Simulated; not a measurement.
# Bands of 1T-CdCl₂ 5 layers along high-symmetry lines

1T-CdCl₂ 5 layers; a = 3.853 Å in the plane. The bands below were calculated with the PBE functional (a plane-wave cutoff of 420 eV and 12 × 12 × 1 k-points). Zero is the top of the valence band.

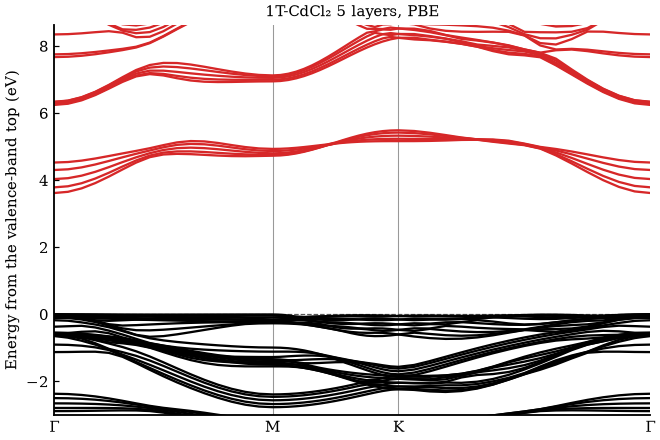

Both band edges lie at Γ on this path. The gap is 3.61 eV and direct on this path, to within 0.01 eV. Another maximum, between Γ and K (about 44 % of the way from Γ), lies only 12 meV lower. Gaps from PBE tend to fall short of measured ones, often by a third or more. The run leaves out spin–orbit coupling, which splits some of these bands by up to a few tenths of an eV.

Cost of the run (SCF, bands and DOS, PBE-D3(BJ), CdCl2, 15 atoms, k-mesh 12×12×1, cutoff 420 eV): 2.8 min of wall time on 4 threads of Arm Neoverse N1, shared host.
